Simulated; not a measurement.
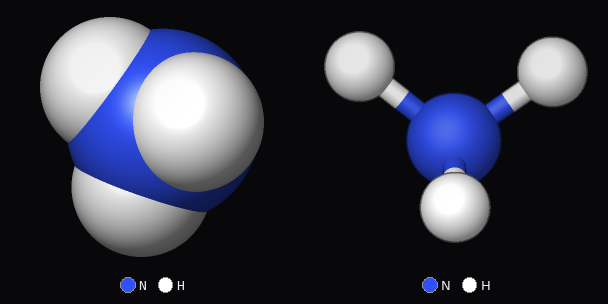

Two views of one molecule.

Identify the structure.

Formula NH₃. The point group is C3v. Coordination: 1 N trigonal pyramidal.

The parts below concern this one geometry. Atoms keep their numbers from picture to picture. Computed geometry: PBE0-D4/def2-TZVP optimisation.

## Geometry

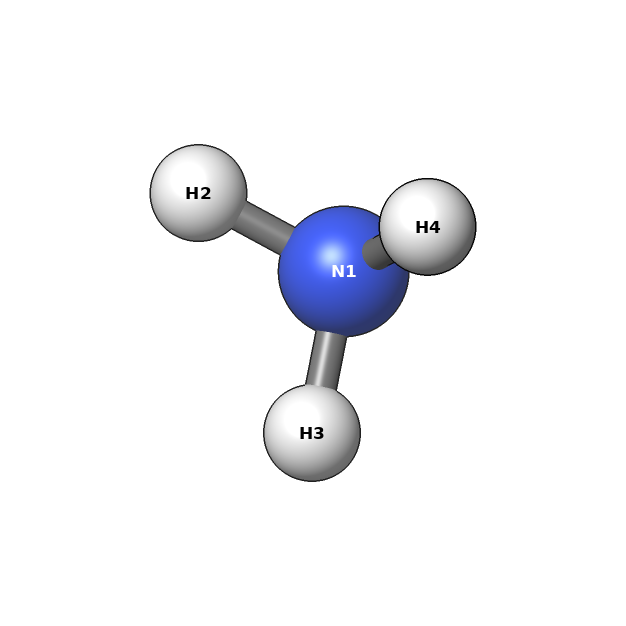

The atoms are numbered.

List the bonds and their lengths.

```csv
bond,length (Å)
N1–H2,1.013
N1–H3,1.013
N1–H4,1.013
```

## Vibrations

Harmonic vibrations computed with RKS PBE0-D4/def2-TZVP at a stationary point of the same level.

List the wavenumbers.

6 modes: 1030, 1670, 1670, 3502, 3631, 3631 cm⁻¹.

## Charges

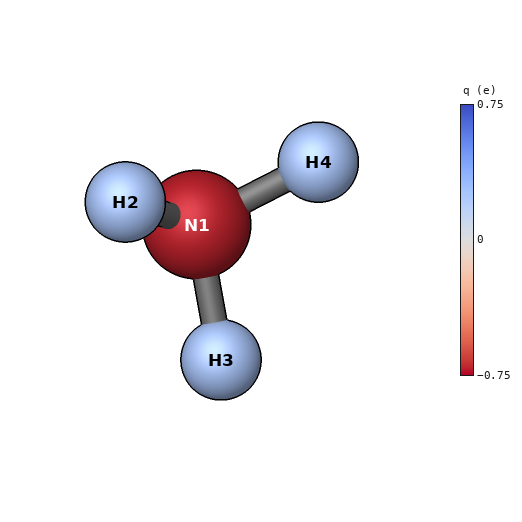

Atoms are coloured by their Mulliken charges. Properties computed with RKS PBE0-D4/def2-TZVP.

List the Mulliken charges.

| atom | value (e) |
| --- | --- |
| N1 | −0.70 |
| H2 | 0.23 |
| H3 | 0.23 |
| H4 | 0.23 |

## Thermal motion

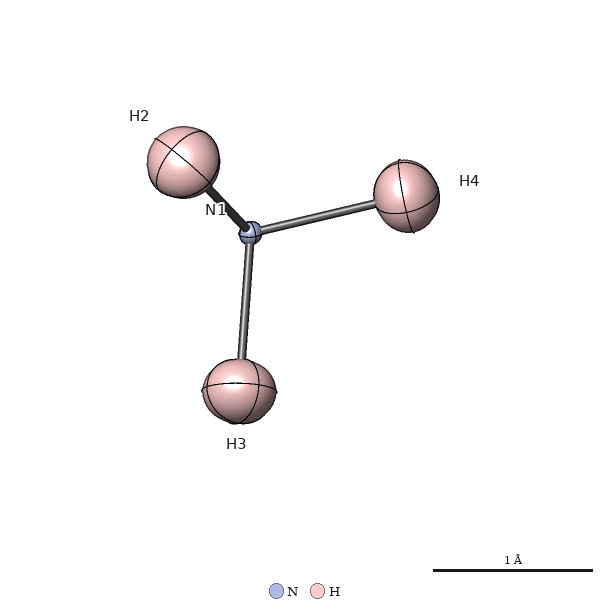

Displacement ellipsoids at the 50 % level, enlarged 2 times, from the internal vibrations of the free molecule (harmonic, no overall translation or rotation; no half-axis is drawn under 0.075 Å). Vibrations computed with RKS PBE0-D4/def2-TZVP. Temperature: 600 K.

Which atom moves most?

H2, H3, H4, with U_eq = 0.0054 Å².

Give the displacement parameters, one line for each set of equivalent atoms.

```tsv
atom	U_eq (Å²)	rms amplitudes (Å)
N1	0.00012	0.008, 0.008, 0.015
H2, H3, H4	0.0054	0.066, 0.076, 0.079
```

Mulliken values depend strongly on the basis set and can even reverse the polarity of a bond.

Wall time of the runs with 4 atoms in the input: PBE0-D4/def2-TZVP relaxation, 0.65 s; PBE0-D4/def2-TZVP vibrational analysis, 2.1 s. They ran on 4 threads of Arm Neoverse V2. Launch command: `dft run in.yaml --threads 4 --pin off --events-out ev --progress --plain --max-ram 9574MiB`. Each time covers all that its run computed. The hosts were shared, and the program was a development build.
